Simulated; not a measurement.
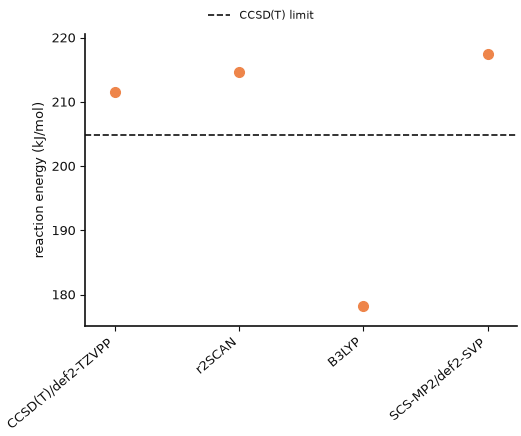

Electronic reaction energy of GeSiH₆O₂ (O[SiH2][O][GeH3]) → SiH₄O₂ (O[SiH2]O) + GeH₂ ([GeH2]) [singlet] (SMILES in brackets) at several levels (functionals in def2-TZVPP unless a basis is named), isolated molecules at PBE0-D4 triple-zeta geometries, minima by their frequencies, no zero-point or thermal terms. The line is frozen-core CCSD(T) at the basis limit (MP2 extrapolated from triple and quadruple zeta, plus CCSD(T) less MP2 in a smaller set). The distance of CCSD(T)/def2-TZVPP and SCS-MP2/def2-SVP to the limit includes basis error. The limit lies 6.8 kJ/mol from CCSD(T)/def2-TZVPP, so the line itself is uncertain by a part of that.

Q: What do zero-point energy and temperature add?

A: Zero-point change −8.4 kJ/mol; at 298.15 K and 1 bar the CCSD(T) limit plus thermal terms gives an enthalpy of reaction of 199.8 and a free energy of 160.0 kJ/mol (harmonic PBE0-D4 modes, ideal gas).

Q: Which level comes closest to the line (CCSD(T) limit), and which misses most?

A: Closest CCSD(T)/def2-TZVPP (211.6 kJ/mol), against 204.8 kJ/mol; farthest B3LYP (178.2 kJ/mol).

Note: no scalar relativity up to krypton; outer-core shells are correlated without core-valence functions, which makes the correlated values less sure; one conformer of each flexible molecule.
